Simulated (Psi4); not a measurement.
# C2H2N (SMILES [CH2]C#N): UMP2/cc-pVTZ

Aim: the vertical ionisation energy of C2H2N at UMP2/cc-pVTZ, from 2 runs. 

The results are computed with Psi4 1.11.

1 further run of the same task is left out (set aside as unsound or not needed).

### Step 1. Starting point

The species is C2H2N (5 atoms), meant as a doublet with charge 0. SMILES: `[CH2]C#N`. Geometry: relaxed at PBE0-D4/def2-TZVP.

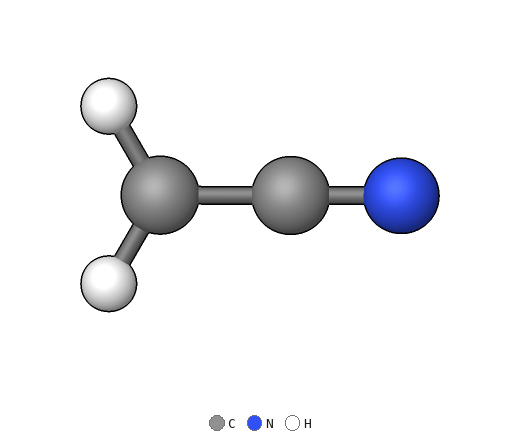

The structure, seen from a chosen angle (carbon grey, nitrogen blue, hydrogen white).

### Step 2. The energy at UMP2/cc-pVTZ

Contents of c2h2n.xyz:

```xyz
5
C2H2N
C     -0.303900     0.342000    -0.317400
C      0.458100    -0.524000     0.433100
N      1.103000    -1.256900     1.068300
H     -1.157100    -0.027100    -0.869600
H     -0.050200     1.392300    -0.355600
```

Contents of c2h2n.py:

```python
import psi4

psi4.set_memory('1600 MB')
psi4.set_num_threads(1)
psi4.set_output_file('run.log', False)

with open('c2h2n.xyz') as f:
    atoms = ''.join(f.readlines()[2:])
molecule = psi4.geometry('0 2\n' + atoms + 'symmetry c1')

options = {'reference': 'uhf', 'puream': True, 'e_convergence': 1e-09, 'd_convergence': 1e-08, 'scf_type': 'pk', 'num_frozen_docc': 3, 'mp2_type': 'conv', 'maxiter': 200}
psi4.set_options(options)

e_tot = psi4.energy('mp2/cc-pVTZ', molecule=molecule)
print(f'total energy {e_tot:.8f} hartree = {e_tot * 27.211386:.5f} eV')
```

On the command line:

```
$ python c2h2n.py
```

run.log:

```text
h
    h
    h

    -----------------------------------------------------------------------

    Memory:     1.5 GiB
    Threads:    1
                ecpint, einsums, f̶o̶r̶t̶e̶, gauxc, gcp, g̶d̶m̶a̶, geometric, g̶p̶u̶_̶d̶f̶c̶c̶,
                i̶n̶t̶e̶g̶r̶a̶t̶o̶r̶x̶x̶, i̶p̶i̶, libefp, m̶d̶i̶, m̶p̶2̶d̶, m̶r̶c̶c̶, ooo,
                o̶p̶e̶n̶f̶e̶r̶m̶i̶o̶n̶p̶s̶i̶4̶, pcmsolver, p̶s̶i̶4̶f̶o̶c̶k̶c̶i̶, p̶s̶i̶x̶a̶s̶,
                p̶y̶e̶i̶n̶s̶u̶m̶s̶, r̶e̶s̶p̶, s̶i̶m̶i̶n̶t̶, s̶n̶s̶m̶p̶2̶,
                v̶2̶r̶d̶m̶_̶c̶a̶s̶s̶c̶f̶

   => Loading Basis Set <=

    Name: CC-PVTZ
    Role: ORBITAL
    Keyword: BASIS

         ---------------------------------------------------------
                                   SCF
                              UHF Reference
                        1 Threads,   1525 MiB Core
         ---------------------------------------------------------

  ==> Geometry <==

    Molecular point group: c1
    Full point group: C1

    Geometry (in Angstrom), charge = 0, multiplicity = 2:

       Center              X                  Y                   Z               Mass
    ------------   -----------------  -----------------  -----------------  -----------------
         C           -0.705688008978     0.801999198137    -0.695050639321    12.000000000000
         C            0.056311991022    -0.064000801863     0.055449360679    12.000000000000
         N            0.701211991022    -0.796900801863     0.690649360679    14.003074004430
         H           -1.558888008978     0.432899198137    -1.247250639321     1.007825032230
         H           -0.451988008978     1.852299198137    -0.733250639321     1.007825032230

  Running in c1 symmetry.

  Rotational constants: A =      9.54690  B =      0.34602  C =      0.33392 [cm^-1]
  Rotational constants: A = 286208.86805  B =  10373.41697  C =  10010.59092 [MHz]
  Nuclear repulsion =   53.104677053252523

  Charge       = 0
  Multiplicity = 2
  Electrons    = 21
  Nalpha       = 11
  Nbeta        = 10

  ==> Algorithm <==

  SCF Algorithm Type is PK.
  DIIS enabled.
  MOM disabled.
  Fractional occupation disabled.
  Guess Type is SAD.
  Energy threshold   = 1.00e-09
  Density threshold  = 1.00e-08
  Integral threshold = 1.00e-12

  ==> Primary Basis <==

  Basis Set: CC-PVTZ
    Blend: CC-PVTZ
    Number of shells: 42
    Number of basis functions: 118
    Number of Cartesian functions: 135
    Spherical Harmonics?: true
    Max angular momentum: 3

  ==> Integral Setup <==

  Using in-core PK algorithm.
   Calculation information:
      Number of atoms:                   5
      Number of AO shells:              42
      Number of primitives:             94
      Number of atomic orbitals:       135
      Number of basis functions:       118

      Integral cutoff                 1.00e-12
      Number of threads:                 1

  Performing in-core PK
  Using 49301462 doubles for integral storage.
  We computed 403149 shell quartets total.
  Whereas there are 408156 unique shell quartets.

  ==> DiskJK: Disk-Based J/K Matrices <==

    J tasked:                  Yes
    K tasked:                  Yes
    wK tasked:                  No
    Memory [MiB]:             1144
    Schwarz Cutoff:          1E-12

  Minimum eigenvalue in the overlap matrix is 6.1071191075E-04.
  Reciprocal condition number of the overlap matrix is 1.0316789443E-04.
    Using symmetric orthogonalization.

  ==> Pre-Iterations <==

  SCF Guess: Superposition of Atomic Densities via on-the-fly atomic UHF (no occupation information).

   -------------------------
    Irrep   Nso     Nmo
   -------------------------
     A        118     118
   -------------------------
    Total     118     118
   -------------------------

  ==> Iterations <==

                        Total Energy        Delta E     RMS |[F,P]|

   @UHF iter SAD:  -130.26147587179364   -1.30261e+02   0.00000e+00
   @UHF iter   1:  -131.26556782270498   -1.00409e+00   3.00855e-03 DIIS/ADIIS
   @UHF iter   2:  -131.31456487246660   -4.89970e-02   2.21876e-03 DIIS/ADIIS
   @UHF iter   3:  -131.34401687553617   -2.94520e-02   5.37154e-04 DIIS/ADIIS
   @UHF iter   4:  -131.34821423974259   -4.19736e-03   2.54620e-04 DIIS/ADIIS
   @UHF iter   5:  -131.34986933305368   -1.65509e-03   1.46919e-04 DIIS/ADIIS
   @UHF iter   6:  -131.35084721199837   -9.77879e-04   9.60296e-05 DIIS
   @UHF iter   7:  -131.35139894096278   -5.51729e-04   7.16344e-05 DIIS
   @UHF iter   8:  -131.35183254036741   -4.33599e-04   5.12022e-05 DIIS
   @UHF iter   9:  -131.35213933193916   -3.06792e-04   2.93565e-05 DIIS
   @UHF iter  10:  -131.35221012566666   -7.07937e-05   1.88770e-05 DIIS
   @UHF iter  11:  -131.35224545231083   -3.53266e-05   8.62500e-06 DIIS
   @UHF iter  12:  -131.35225144571751   -5.99341e-06   3.58714e-06 DIIS
   @UHF iter  13:  -131.35225220393701   -7.58219e-07   1.05940e-06 DIIS
   @UHF iter  14:  -131.35225225129440   -4.73574e-08   3.62486e-07 DIIS
   @UHF iter  15:  -131.35225225368146   -2.38705e-09   8.54985e-08 DIIS
   @UHF iter  16:  -131.35225225383343   -1.51971e-10   2.38051e-08 DIIS
   @UHF iter  17:  -131.35225225384482   -1.13971e-11   8.36968e-09 DIIS
  Energy and wave function converged.

  ==> Post-Iterations <==

   @Spin Contamination Metric:   1.823052063E-01
   @S^2 Expected:                7.500000000E-01
   @S^2 Observed:                9.323052063E-01
   @S   Expected:                5.000000000E-01
   @S   Observed:                5.000000000E-01

    Orbital Energies [Eh]
    ---------------------

    Alpha Occupied:

       1A    -15.595897     2A    -11.300964     3A    -11.270853
       4A     -1.252709     5A     -1.055812     6A     -0.718275
       7A     -0.656112     8A     -0.590651     9A     -0.565260
      10A     -0.491476    11A     -0.423070

    Alpha Virtual:

      12A      0.135137    13A      0.161556    14A      0.213682
      15A      0.239682    16A      0.251279    17A      0.317600
      18A      0.396949    19A      0.457350    20A      0.468106
      21A      0.505218    22A      0.532450    23A      0.586702
      24A      0.599698    25A      0.626186    26A      0.645389
      27A      0.648059    28A      0.728228    29A      0.742097
      30A      0.767908    31A      0.825210    32A      0.875920
      33A      0.941795    34A      1.005126    35A      1.046174
      36A      1.126033    37A      1.165500    38A      1.241331
      39A      1.251244    40A      1.253148    41A      1.402561
      42A      1.471520    43A      1.483681    44A      1.493858
      45A      1.549079    46A      1.594912    47A      1.606680
      48A      1.692772    49A      1.914310    50A      2.009777
      51A      2.084897    52A      2.155049    53A      2.337960
      54A      2.378269    55A      2.479812    56A      2.509393
      57A      2.558274    58A      2.694429    59A      2.754911
      60A      2.852007    61A      2.873831    62A      2.905509
      63A      2.938817    64A      2.943763    65A      3.045631
      66A      3.052956    67A      3.151985    68A      3.153471
      69A      3.204145    70A      3.257673    71A      3.265344
      72A      3.286542    73A      3.310497    74A      3.368717
      75A      3.425439    76A      3.477226    77A      3.493407
      78A      3.592593    79A      3.682818    80A      3.768919
      81A      3.796499    82A      3.856535    83A      3.868299
      84A      3.894888    85A      4.037149    86A      4.050779
      87A      4.220649    88A      4.225543    89A      4.262367
      90A      4.273808    91A      4.312166    92A      4.317960
      93A      4.325197    94A      4.515049    95A      4.627684
      96A      4.740386    97A      4.852905    98A      4.919263
      99A      4.951883   100A      4.985291   101A      5.029336
     102A      5.111012   103A      5.158379   104A      5.295460
     105A      5.354777   106A      5.440495   107A      5.493114
     108A      5.541006   109A      5.651051   110A      5.932875
     111A      6.150917   112A      6.232613   113A      6.472488
     114A      6.489767   115A      6.799788   116A      8.608650
     117A     13.931592   118A     15.572751

    Beta Occupied:

       1A    -15.570845     2A    -11.288172     3A    -11.278916
       4A     -1.210592     5A     -0.985218     6A     -0.711225
       7A     -0.650920     8A     -0.551240     9A     -0.482611
      10A     -0.460991

    Beta Virtual:

      11A      0.054788    12A      0.142170    13A      0.165552
      14A      0.221033    15A      0.252723    16A      0.290102
      17A      0.316270    18A      0.443931    19A      0.447582
      20A      0.496515    21A      0.534171    22A      0.539618
      23A      0.599224    24A      0.611825    25A      0.631928
      26A      0.649283    27A      0.674195    28A      0.724576
      29A      0.783208    30A      0.791472    31A      0.812178
      32A      0.868671    33A      0.975419    34A      1.014642
      35A      1.046941    36A      1.159435    37A      1.185495
      38A      1.243607    39A      1.261249    40A      1.284469
      41A      1.412204    42A      1.489730    43A      1.499853
      44A      1.521106    45A      1.579506    46A      1.603297
      47A      1.607322    48A      1.708446    49A      1.950609
      50A      2.022246    51A      2.095861    52A      2.161031
      53A      2.335507    54A      2.386611    55A      2.489245
      56A      2.516945    57A      2.570602    58A      2.716348
      59A      2.755649    60A      2.858661    61A      2.892167
      62A      2.910536    63A      2.930240    64A      2.947679
      65A      3.040773    66A      3.070290    67A      3.150578
      68A      3.172044    69A      3.216666    70A      3.248996
      71A      3.265523    72A      3.293079    73A      3.338530
      74A      3.378455    75A      3.427245    76A      3.493273
      77A      3.502216    78A      3.597703    79A      3.688285
      80A      3.776415    81A      3.802430    82A      3.874031
      83A      3.899996    84A      3.905162    85A      4.047920
      86A      4.056734    87A      4.224910    88A      4.229019
      89A      4.272595    90A      4.278527    91A      4.329670
      92A      4.349704    93A      4.352093    94A      4.523060
      95A      4.645873    96A      4.744713    97A      4.876003
      98A      4.962699    99A      4.994086   100A      5.022486
     101A      5.053867   102A      5.123879   103A      5.162342
     104A      5.299878   105A      5.370282   106A      5.447845
     107A      5.506620   108A      5.566647   109A      5.657738
     110A      5.935608   111A      6.161196   112A      6.235365
     113A      6.490632   114A      6.495048   115A      6.807040
     116A      8.607540   117A     13.945102   118A     15.584572

    Final Occupation by Irrep:
              A
    DOCC [    10 ]
    SOCC [     1 ]
    NA   [    11 ]
    NB   [    10 ]

  @UHF Final Energy:  -131.35225225384482

   => Energetics <=

    Nuclear Repulsion Energy =             53.1046770532525230
    One-Electron Energy =                -281.8020507030726094
    Two-Electron Energy =                  97.3451213959752550
    Total Energy =                       -131.3522522538448243

  UHF NO Occupations:
  HONO-2 :    9  A 1.9754998
  HONO-1 :   10  A 1.9383729
  HONO-0 :   11  A 1.0000000
  LUNO+0 :   12  A 0.0616271
  LUNO+1 :   13  A 0.0245002
  LUNO+2 :   14  A 0.0034763
  LUNO+3 :   15  A 0.0016800

Computation Completed

Properties will be evaluated at   0.000000,   0.000000,   0.000000 [a0]

Properties computed using the SCF density matrix

 Multipole Moments:

 ------------------------------------------------------------------------------------
     Multipole            Electronic (a.u.)      Nuclear  (a.u.)        Total (a.u.)
 ------------------------------------------------------------------------------------

 L = 1.  Multiply by 2.5417464519 to convert [e a0] to [Debye]
 Dipole X            :          1.1053940           -1.8871716           -0.7817776
 Dipole Y            :         -1.2561606            2.1446184            0.8884577
 Dipole Z            :          1.0886758           -1.8586655           -0.7699897
 Magnitude           :                                                    1.4118844

 ------------------------------------------------------------------------------------

	total time  =          7 seconds =       0.12 minutes
 MINTS: Wrapper to libmints.

   Calculation information:
      Number of threads:                 1
      Number of atoms:                   5
      Number of AO shells:              42
      Number of SO shells:              42
      Number of primitives:             94
      Number of atomic orbitals:       135
      Number of basis functions:       118

      Number of irreps:                  1
      Integral cutoff                 1.00e-12
      Number of functions per irrep: [ 118 ]

 OEINTS: Overlap, kinetic, potential, dipole, and quadrupole integrals
         stored in file 35.

      Computing two-electron integrals...done
      Computed 23767805 non-zero two-electron integrals.
        Stored in file 33.

  Module OCC Options:
  ----------------------------------------------------------------------------
  ACTIVE                        => (empty)
  BASIS_RELATIVISTIC            => (empty)
  BENCH                         => (empty)
  CACHELEVEL                    => (empty)
  CCL_ENERGY                    => (empty)
  CC_MAXITER                    => (empty)
  CC_TYPE                       => (empty)
  CEPA_OS_SCALE                 => (empty)
  CEPA_SOS_SCALE                => (empty)
  CEPA_SS_SCALE                 => (empty)
  CEPA_TYPE                     => (empty)
  CI_TYPE                       => (empty)
  CUBEPROP_BASIS_FUNCTIONS      => (empty)
  CUBEPROP_FILEPATH             => (empty)
  CUBEPROP_ISOCONTOUR_THRESHOLD => (empty)
  CUBEPROP_ORBITALS             => (empty)
  CUBEPROP_TASKS                => (empty)
  CUBIC_BASIS_TOLERANCE         => (empty)
  CUBIC_BLOCK_MAX_POINTS        => (empty)
  CUBIC_GRID_OVERAGE            => (empty)
  CUBIC_GRID_SPACING            => (empty)
  CUTOFF                        => (empty)
  DDX                           => (empty)
  DEBUG                         => (empty)
  DERTYPE                       => (empty)
  DF_BASIS_CC                   => (empty)
  DIE_IF_NOT_CONVERGED          => (empty)
  DIIS_MAX_VECS                 => (empty)
  DIIS_MIN_VECS                 => (empty)
  DKH_ORDER                     => (empty)
  DOCC                          => (empty)
  DO_DIIS                       => (empty)
  DO_LEVEL_SHIFT                => (empty)
  DO_SCS                        => (empty)
  DO_SOS                        => (empty)
  E3_SCALE                      => (empty)
  EA_POLES                      => (empty)
  EKT_EA                        => (empty)
  EKT_IP                        => (empty)
  EP_EA_POLES                   => (empty)
  EP_IP_POLES                   => (empty)
  EP_MAXITER                    => (empty)
  EXTERNAL_POTENTIAL_SYMMETRY   => (empty)
  E_CONVERGENCE                 => 1e-09           !
  FREEZE_CORE                   => (empty)
  FREEZE_CORE_POLICY            => (empty)
  FROZEN_DOCC                   => (empty)
  FROZEN_UOCC                   => (empty)
  INTEGRAL_PACKAGE              => (empty)
  IP_POLES                      => (empty)
  LEVEL_SHIFT                   => (empty)
  LITERAL_CFOUR                 => (empty)
  LS_THC_BASIS_TOLERANCE        => (empty)
  LS_THC_DF                     => (empty)
  LS_THC_PRUNING_SCHEME         => (empty)
  LS_THC_RADIAL_POINTS          => (empty)
  LS_THC_SPHERICAL_POINTS       => (empty)
  LS_THC_S_EPSILON              => (empty)
  LS_THC_WEIGHTS_TOLERANCE      => (empty)
  MAT_NUM_COLUMN_PRINT          => (empty)
  MAX_MOGRAD_CONVERGENCE        => (empty)
  MAX_RADIAL_MOMENT             => (empty)
  MBIS_D_CONVERGENCE            => (empty)
  MBIS_MAXITER                  => (empty)
  MBIS_PRUNING_SCHEME           => (empty)
  MBIS_RADIAL_POINTS            => (empty)
  MBIS_SPHERICAL_POINTS         => (empty)
  MOGRAD_DAMPING                => (empty)
  MOLDEN_WITH_VIRTUAL           => (empty)
  MO_MAXITER                    => (empty)
  MO_READ                       => (empty)
  MO_STEP_MAX                   => (empty)
  MO_WRITE                      => (empty)
  MP2_OS_SCALE                  => (empty)
  MP2_SOS_SCALE                 => (empty)
  MP2_SOS_SCALE2                => (empty)
  MP2_SS_SCALE                  => (empty)
  MP2_TYPE                      => CONV            !
  MP_TYPE                       => (empty)
  NAT_ORBS                      => (empty)
  NUM_FROZEN_DOCC               => 3               !
  NUM_FROZEN_UOCC               => (empty)
  NUM_GPUS                      => (empty)
  OCC_ORBS_PRINT                => (empty)
  OEPROP                        => (empty)
  OPT_METHOD                    => (empty)
  ORBITAL_OPTIMIZER_PACKAGE     => (empty)
  ORB_OPT                       => FALSE           !
  ORB_RESP_SOLVER               => (empty)
  ORTH_TYPE                     => (empty)
  OS_SCALE                      => (empty)
  PARENT_SYMMETRY               => (empty)
  PCG_BETA_TYPE                 => (empty)
  PCG_CONVERGENCE               => (empty)
  PCG_MAXITER                   => (empty)
  PCM                           => (empty)
  PE                            => (empty)
  PRINT                         => (empty)
  PRINT_NOONS                   => (empty)
  PROPERTIES                    => (empty)
  PROPERTIES_ORIGIN             => (empty)
  PUREAM                        => TRUE            !
  QC_MODULE                     => (empty)
  RAS1                          => (empty)
  RAS2                          => (empty)
  RAS3                          => (empty)
  RAS4                          => (empty)
  RELATIVISTIC                  => (empty)
  RELAXED                       => (empty)
  REMP_A                        => (empty)
  RESTRICTED_DOCC               => (empty)
  RESTRICTED_UOCC               => (empty)
  RMS_MOGRAD_CONVERGENCE        => (empty)
  R_CONVERGENCE                 => (empty)
  SCF_TYPE                      => PK              !
  SCREENING                     => (empty)
  SCS_TYPE                      => (empty)
  SOCC                          => (empty)
  SOS_TYPE                      => (empty)
  SPIN_SCALE_TYPE               => NONE            !
  SS_SCALE                      => (empty)
  SYMMETRIZE                    => (empty)
  TPDM_ABCD_TYPE                => (empty)
  WFN                           => (empty)
  WFN_TYPE                      => OMP2            !
  WRITER_FILE_LABEL             => (empty)
  ZORA_BASIS_TOLERANCE          => (empty)
  ZORA_NR_DEBUG                 => (empty)
  ZORA_PRUNING_SCHEME           => (empty)
  ZORA_RADIAL_POINTS            => (empty)
  ZORA_SPHERICAL_POINTS         => (empty)

 ==============================================================================
 ==============================================================================
 ==============================================================================

                             MP2

 ==============================================================================
 ==============================================================================
 ==============================================================================

	MO spaces per irreps...

	IRREP   FC   AOCC  BOCC  AVIR    BVIR  FV
	==========================================
	   A     3     8     7   107    108     0
	==========================================

	Computing MP2 energy using SCF MOs (Canonical MP2)...
	==============================================================================
	Nuclear Repulsion Energy (a.u.)    :    53.10467705325252
	SCF Energy (a.u.)                  :  -131.35225225384482
	REF Energy (a.u.)                  :  -131.35225225384482
	Alpha-Alpha Contribution (a.u.)    :    -0.06344984458792
	Alpha-Beta Contribution (a.u.)     :    -0.34354012972572
	Beta-Beta Contribution (a.u.)      :    -0.05027822385211
	Scaled_SS Correlation Energy (a.u.):    -0.03790935614668
	Scaled_OS Correlation Energy (a.u.):    -0.41224815567086
	SCS-MP2 Total Energy (a.u.)        :  -131.80240976566236
	SOS-MP2 Total Energy (a.u.)        :  -131.76450040951568
	SCSN-MP2 Total Energy (a.u.)       :  -131.55241365429930
	SCS-MP2-VDW Total Energy (a.u.)    :  -131.84884765411377
	SOS-PI-MP2 Total Energy (a.u.)     :  -131.83320843546082
	MP2 Correlation Energy (a.u.)      :    -0.45726819816575
	MP2 Total Energy (a.u.)            :  -131.80952045201059
	==============================================================================

	total time  =          5 seconds =       0.08 minutes
```

Standard output:

```text
total energy -131.80952045 hartree = -3586.71974 eV
```

Run time: 14 s. Hardware: 1 thread of Intel Xeon 6975P-C (Granite Rapids), shared host; peak memory 0.98 GiB.

(Part 1 of 2 ends here.)
